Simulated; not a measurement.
# Geometry relaxation, with input and output: Mg3Sb2 (part 1 of 2)

- system: Mg3Sb2 (P-3m1, 5 atoms in the cell)
- method: DFT PBE, scalar-relativistic, plane waves, PAW, no spin polarisation

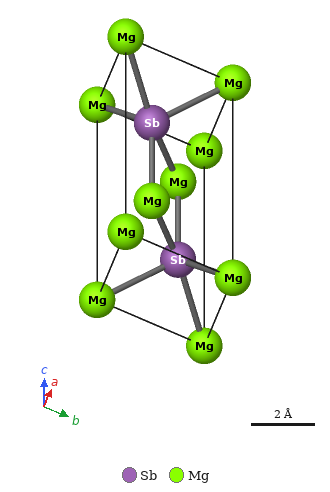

*The starting structure (ball-and-stick view of the cell of the calculation, seen at an oblique angle). An atom can appear more than once, as a periodic image.*

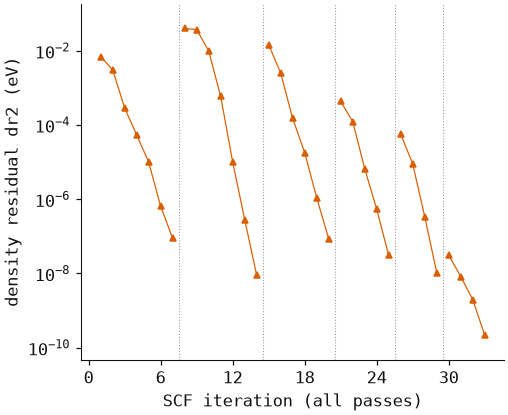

*Convergence of the self-consistent field: density residual dr2 against the SCF iteration. The dotted lines part the SCF passes of the relaxation: geometry steps, rejected trials and re-solves on a re-selected basis.*

The 6 passes take 4 to 7 iterations each, 33 in all.

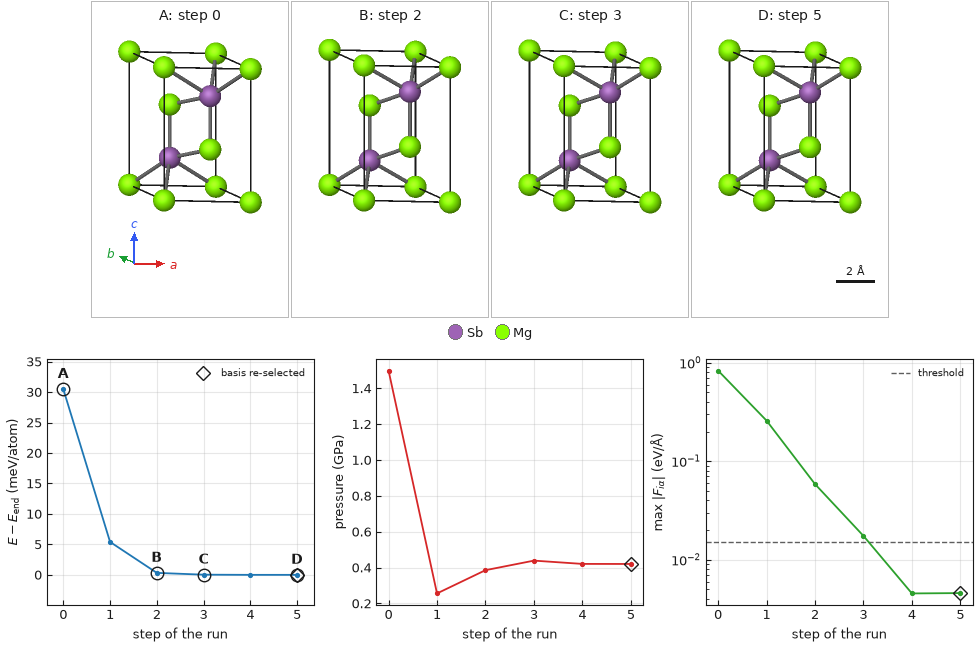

*Frames of the relaxation (ball-and-stick view of the cell of the calculation, seen slightly off an axis) above the curves, on which the letters mark them (the first geometry is step 0 here and step 1 in the log).*

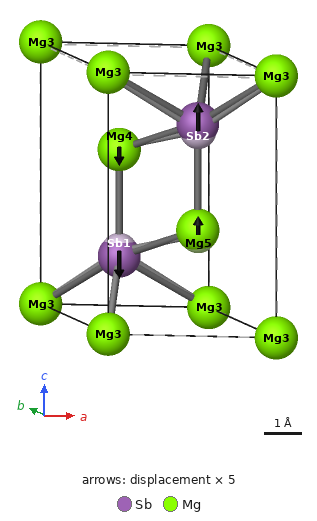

*Start (faint) and end (solid) with the displacements (without the part carried along by the change of the cell) as black arrows, magnified 5 times (ball-and-stick view of the cell of the calculation, seen slightly off an axis).*

The largest moves relative to the cell, 0.16 Å, are those of Sb1 and Sb2. By element the largest moves are Sb 0.16 Å, Mg 0.11 Å. The drawn cell changes at constant volume: a = b 4.604 → 4.584 Å (−0.4 %), c 7.174 → 7.238 Å (+0.9 %). Among the contacts that change: Sb1–Mg3 3.194 → 3.108 Å, Sb1–Mg4 2.872 → 2.947 Å, Sb1–Mg5 2.765 → 2.840 Å. Among the angles that change: Sb1–Mg4–Sb2 106.0° → 111.3°, Sb2–Mg4–Sb2 112.7° → 107.6°, Sb1–Mg3–Sb2 87.7° → 85.0°. The space group stays P-3m1 (No. 164). Over 4 geometry steps the energy falls by 30.5 meV per atom. Largest force component: 0.83 eV/Å at the start, 0.0046 eV/Å at the end. Pressure: 1.50 GPa at the start and 0.42 GPa at the end. A last SCF at the same geometry on a re-selected plane-wave basis shifts the energy by next to nothing (0.0 meV per atom). (Atoms are counted from 1 in the order of the input.)

The input and output of the run follow.

### The input
```yaml
crystal:
  lattice:
    - [4.6042563207, 0.0, 0.0]
    - [-2.3021281603, 3.9874029393, 0.0]
    - [0.0, 0.0, 7.1741281829]
  atoms:
    - { symbol: Sb, position: [0.3333333333, 0.6666666667, 0.2467] }
    - { symbol: Sb, position: [0.6666666667, 0.3333333333, 0.7533] }
    - { symbol: Mg, position: [0.0, 0.0, 0.0] }
    - { symbol: Mg, position: [0.3333333333, 0.6666666667, 0.647] }
    - { symbol: Mg, position: [0.6666666667, 0.3333333333, 0.353] }
basis:
  ecutwfc: 420
  ecutrho_ratio: 4
kpoints:
  mp_grid: { grid: [6, 6, 4] }
hamiltonian:
  xc: pbe
scf:
  occupations: { method: gaussian, width: 0.05 }
output:
  forces: true
  stress: true
  eigenvalues: true
relax:
  f_tol: 0.015
  max_steps: 40
  cell: { stress_tol: 0.15, fix: [volume] }
```

Launch command:
```bash
dft run input.yaml --threads 4 --pin off --max-ram 8192MiB --backend cpu --events-out ev --progress --plain --runs-dir out
```

### Output
```
Engine: dft, aarch64-unknown-linux-gnu
Pseudopotentials: kind: paw
Pseudopotential: Sb, paw, valence charge 15, recommended cutoff 420 eV (normal), Sb.paw
Pseudopotential: Mg, paw, valence charge 10, recommended cutoff 420 eV (normal), Mg.paw
Functional definition: PBE
  parameter kappa = 0.804
  parameter beta = 0.06672455060314922
  exchange = pbe_x(kappa = kappa, mu = beta*pi^2/3)
  correlation = pbe_c(beta = beta)
Crystal: 5 atoms, lattice volume = 131.710 Å³
Basis set: ecut = 420 eV, 2621 PW (Γ), exchange–correlation on 64×64×96 points (8 copies of the dense FFT grid, shifted against one another)
Bands: 36, of which v1, the nominal top of the filled ones, is band 30 counted from 1 (29 counted from 0)
Symmetry: 12 space group operations
Space group: P-3m1 (ITA 164), of the structure as read, at distance tolerance 5.1e-5 Å
k-points: 24 of 144
Non-local potential: Sb, projectors of the file, l = 0: 2, l = 1: 2, l = 2: 2, l = 3: 2
Non-local potential: Mg, projectors of the file, l = 0: 3, l = 1: 2, l = 2: 1
PAW form: soft (Blöchl's): semilocal exchange-correlation on the pseudo side does not see the compensation charge
PAW one-centre angular grid: Sb, 590 points (default); XC on 64 Gauss nodes
PAW one-centre angular grid: Mg, 110 points (default); XC on 64 Gauss nodes
Initial density: superposition of atomic densities (neutral atoms: chi_scale 0, normalization atom), corrected by the library's trained network
Initial wavefunctions: pseudopotential atomic-orbital guess
Functional: x = pbe(κ = 0.804, μ = 0.2195149727645171), c = pbe(β = 0.06672455060314922)
SCF iter   1: F=—  HF=-18742.112448 eV  |F-HF|=—  |Δ(HF+E_count)|=         —  Δρ=1.63e-3  dr2=6.95e-3  ethr=1.77e-3  ⟨swp⟩=7.8  Hψ=4033  notcnv=0
preconditioner: auto → Resta (q_TF=auto, 2.393 Å⁻¹)  ε∞=4.2  [insulator: Δε(μ)=0.277 eV  Ē_g=7.194 eV  σ=0.050 eV  W_gap=1.00  n_scr=34 (ndim 8)  ℏωp=12.9 eV  f_vac=0.026  D(μ)=0.00/eV (n_scr^D=0)  ε∞_Penn≈4.2]
SCF iter   2: F=—  HF=-18742.110856 eV  |F-HF|=—  |Δ(HF+E_count)|=   1.59e-3  Δρ=1.06e-3  dr2=3.07e-3  ethr=1.16e-5  ⟨swp⟩=2.0  Hψ=1356  notcnv=0  defer=3
SCF iter   3: F=—  HF=-18742.110544 eV  |F-HF|=—  |Δ(HF+E_count)|=   3.12e-4  Δρ=3.21e-4  dr2=2.88e-4  ethr=5.12e-6  ⟨swp⟩=2.0  Hψ=1019  notcnv=0  defer=3
SCF iter   4: F=—  HF=-18742.110466 eV  |F-HF|=—  |Δ(HF+E_count)|=   7.77e-5  Δρ=1.52e-4  dr2=5.38e-5  ethr=4.80e-7  ⟨swp⟩=2.2  Hψ=1170  notcnv=0  defer=3
SCF iter   5: F=—  HF=-18742.110530 eV  |F-HF|=—  |Δ(HF+E_count)|=   6.44e-5  Δρ=5.77e-5  dr2=1.00e-5  ethr=8.96e-8  ⟨swp⟩=2.2  Hψ=1362  notcnv=0  defer=3
SCF iter   6: F=—  HF=-18742.110528 eV  |F-HF|=—  |Δ(HF+E_count)|=   2.22e-6  Δρ=1.38e-5  dr2=6.40e-7  ethr=1.67e-8  ⟨swp⟩=2.0  Hψ=1259  notcnv=0  defer=3
SCF iter   7: F=-18742.110528 eV  HF=-18742.110528 eV  |F-HF|=7.85e-9  |Δ(HF+E_count)|=   1.74e-7  Δρ=5.59e-6  dr2=8.75e-8  ethr=1.67e-10  ⟨swp⟩=9.7  Hψ=4159  notcnv=0
SCF 1 converged in 7 iterations: F = -18742.110528 eV  dr2 = 8.75e-8
  greatest PAW one-centre occupation: 1.000 electrons in one spin orbital (limit 2), on the Mg atom at site 4 (counted from 0), in its partial waves of l = 0
relax step   1: F+E_penalty+E_count = -18742.11052836 eV  Δ(F+E_penalty+E_count) = +0.000e0 eV  max|allowed force component| = 8.328e-1 eV/Å  Δτ_max = 0.0000 Å  P = +1.499 GPa  Ω = 131.710 Å³  fix = [volume]  reactions: volume +1.499 GPa  (7 SCF iters, dr2 threshold 1.00e-7 eV, accepted)
Basis set: ecut = 420 eV, 2597 PW (Γ), exchange–correlation on 64×64×96 points (8 copies of the dense FFT grid, shifted against one another)
Initial density: handed on by an earlier stage of this run
Initial wavefunctions: those handed on with the density
iter 1 solved again at ethr=6.36e-5 eV; its pass at ethr=3.10e-3 eV (dr2=3.81e-2 eV) is discarded
SCF iter   1: F=—  HF=-18742.244946 eV  |F-HF|=—  |Δ(HF+E_count)|=         —  Δρ=6.39e-3  dr2=3.98e-2  ethr=6.36e-5  ⟨swp⟩=1.3  Hψ=4127  notcnv=0
preconditioner: auto → LDOS  [insulator: Δε(μ)=0.301 eV  Ē_g=7.112 eV  σ=0.050 eV  W_gap=0.87  n_scr=34 (ndim 8)  ℏωp=12.9 eV  f_vac=0.030  D(μ)=0.67/eV (n_scr^D=2)  ε∞_Penn≈4.3  β→1.0]
SCF iter   2: F=—  HF=-18742.245182 eV  |F-HF|=—  |Δ(HF+E_count)|=   2.36e-4  Δρ=3.16e-3  dr2=3.70e-2  ethr=6.36e-5  ⟨swp⟩=2.9  Hψ=1517  notcnv=0
SCF iter   3: F=—  HF=-18742.237982 eV  |F-HF|=—  |Δ(HF+E_count)|=   7.20e-3  Δρ=1.14e-3  dr2=9.90e-3  ethr=6.16e-5  ⟨swp⟩=2.8  Hψ=1482  notcnv=0
SCF iter   4: F=—  HF=-18742.236019 eV  |F-HF|=—  |Δ(HF+E_count)|=   1.96e-3  Δρ=3.79e-4  dr2=5.84e-4  ethr=1.65e-5  ⟨swp⟩=2.0  Hψ=966  notcnv=0
SCF iter   5: F=—  HF=-18742.235895 eV  |F-HF|=—  |Δ(HF+E_count)|=   1.25e-4  Δρ=4.16e-5  dr2=1.01e-5  ethr=9.74e-7  ⟨swp⟩=2.0  Hψ=1296  notcnv=0
SCF iter   6: F=—  HF=-18742.235945 eV  |F-HF|=—  |Δ(HF+E_count)|=   5.03e-5  Δρ=1.13e-5  dr2=2.82e-7  ethr=8.33e-10  ⟨swp⟩=6.4  Hψ=4868  notcnv=0
SCF iter   7: F=-18742.235945 eV  HF=-18742.235945 eV  |F-HF|=5.17e-9  |Δ(HF+E_count)|=   3.63e-8  Δρ=2.20e-6  dr2=8.95e-9  ethr=4.70e-10  ⟨swp⟩=3.0  Hψ=3009  notcnv=0
SCF 2 converged in 7 iterations: F = -18742.235945 eV  dr2 = 8.95e-9
relax step   2: F+E_penalty+E_count = -18742.23594475 eV  Δ(F+E_penalty+E_count) = -1.254e-1 eV  max|allowed force component| = 2.585e-1 eV/Å  Δτ_max = 0.1952 Å  P = +0.256 GPa  Ω = 131.710 Å³  energy of the carried Pulay correction = +8.511e-18 eV  fix = [volume]  reactions: volume +0.256 GPa  (7 SCF iters, dr2 threshold 5.00e-7 eV, accepted)
Basis set: ecut = 420 eV, 2611 PW (Γ), exchange–correlation on 64×64×96 points (8 copies of the dense FFT grid, shifted against one another)
iter 1 solved again at ethr=2.39e-5 eV; its pass at ethr=3.10e-3 eV (dr2=1.43e-2 eV) is discarded
SCF iter   1: F=—  HF=-18742.262565 eV  |F-HF|=—  |Δ(HF+E_count)|=         —  Δρ=3.30e-3  dr2=1.44e-2  ethr=2.39e-5  ⟨swp⟩=1.9  Hψ=4907  notcnv=0
preconditioner: auto → Resta (q_TF=auto, 2.393 Å⁻¹)  ε∞=4.3  [insulator: Δε(μ)=0.268 eV  Ē_g=7.133 eV  σ=0.050 eV  W_gap=1.00  n_scr=34 (ndim 8)  ℏωp=12.9 eV  f_vac=0.021  D(μ)=0.00/eV (n_scr^D=0)  ε∞_Penn≈4.3]
SCF iter   2: F=—  HF=-18742.261024 eV  |F-HF|=—  |Δ(HF+E_count)|=   1.54e-3  Δρ=1.74e-3  dr2=2.50e-3  ethr=2.39e-5  ⟨swp⟩=2.0  Hψ=1041  notcnv=0
SCF iter   3: F=—  HF=-18742.261312 eV  |F-HF|=—  |Δ(HF+E_count)|=   2.88e-4  Δρ=3.59e-4  dr2=1.49e-4  ethr=4.17e-6  ⟨swp⟩=2.0  Hψ=1398  notcnv=0
SCF iter   4: F=—  HF=-18742.261344 eV  |F-HF|=—  |Δ(HF+E_count)|=   3.25e-5  Δρ=8.34e-5  dr2=1.80e-5  ethr=2.48e-7  ⟨swp⟩=2.6  Hψ=1469  notcnv=0
SCF iter   5: F=—  HF=-18742.261349 eV  |F-HF|=—  |Δ(HF+E_count)|=   4.07e-6  Δρ=2.27e-5  dr2=1.09e-6  ethr=3.00e-8  ⟨swp⟩=2.9  Hψ=1375  notcnv=0
SCF iter   6: F=-18742.261349 eV  HF=-18742.261349 eV  |F-HF|=9.77e-8  |Δ(HF+E_count)|=   5.07e-7  Δρ=6.37e-6  dr2=8.51e-8  ethr=8.33e-10  ⟨swp⟩=7.2  Hψ=3758  notcnv=0
SCF 3 converged in 6 iterations: F = -18742.261349 eV  dr2 = 8.51e-8
relax step   3: F+E_penalty+E_count = -18742.26134918 eV  Δ(F+E_penalty+E_count) = -2.540e-2 eV  max|allowed force component| = 5.859e-2 eV/Å  Δτ_max = 0.0705 Å  P = +0.386 GPa  Ω = 131.710 Å³  fix = [volume]  reactions: volume +0.386 GPa  (6 SCF iters, dr2 threshold 5.00e-7 eV, accepted)
Basis set: ecut = 420 eV, 2599 PW (Γ), exchange–correlation on 64×64×96 points (8 copies of the dense FFT grid, shifted against one another)
iter 1 solved again at ethr=5.86e-7 eV; its pass at ethr=3.10e-3 eV (dr2=3.52e-4 eV) is discarded
SCF iter   1: F=—  HF=-18742.262948 eV  |F-HF|=—  |Δ(HF+E_count)|=         —  Δρ=6.46e-4  dr2=4.28e-4  ethr=5.86e-7  ⟨swp⟩=3.0  Hψ=4694  notcnv=0
preconditioner: auto → Resta (q_TF=auto, 2.393 Å⁻¹)  ε∞=4.3  [insulator: Δε(μ)=0.267 eV  Ē_g=7.145 eV  σ=0.050 eV  W_gap=1.00  n_scr=34 (ndim 8)  ℏωp=12.9 eV  f_vac=0.023  D(μ)=0.00/eV (n_scr^D=0)  ε∞_Penn≈4.3]
SCF iter   2: F=—  HF=-18742.262906 eV  |F-HF|=—  |Δ(HF+E_count)|=   4.15e-5  Δρ=3.62e-4  dr2=1.23e-4  ethr=5.86e-7  ⟨swp⟩=1.9  Hψ=929  notcnv=0
SCF iter   3: F=—  HF=-18742.262830 eV  |F-HF|=—  |Δ(HF+E_count)|=   7.62e-5  Δρ=5.63e-5  dr2=6.62e-6  ethr=2.06e-7  ⟨swp⟩=2.0  Hψ=1064  notcnv=0
SCF iter   4: F=—  HF=-18742.262830 eV  |F-HF|=—  |Δ(HF+E_count)|=   3.15e-7  Δρ=1.70e-5  dr2=5.34e-7  ethr=1.10e-8  ⟨swp⟩=2.0  Hψ=1208  notcnv=0
SCF iter   5: F=-18742.262830 eV  HF=-18742.262830 eV  |F-HF|=3.19e-9  |Δ(HF+E_count)|=   4.69e-8  Δρ=4.00e-6  dr2=3.05e-8  ethr=5.38e-10  ⟨swp⟩=5.8  Hψ=3460  notcnv=0
SCF 4 converged in 5 iterations: F = -18742.262830 eV  dr2 = 3.05e-8
relax step   4: F+E_penalty+E_count = -18742.26283037 eV  Δ(F+E_penalty+E_count) = -1.481e-3 eV  max|allowed force component| = 1.745e-2 eV/Å  Δτ_max = 0.0116 Å  P = +0.439 GPa  Ω = 131.710 Å³  energy of the carried Pulay correction = +4.255e-18 eV  fix = [volume]  reactions: volume +0.439 GPa  (5 SCF iters, dr2 threshold 3.23e-7 eV, accepted)
iter 1 solved again at ethr=7.74e-8 eV; its pass at ethr=3.10e-3 eV (dr2=4.65e-5 eV) is discarded
```

Cost: the PBE fixed-volume relaxation behind this (5 atoms in its input) needed 8.8 s on 4 threads of Arm Neoverse V2, with a peak memory of 0.49 GiB. The host was shared with other jobs. The program was a development build.
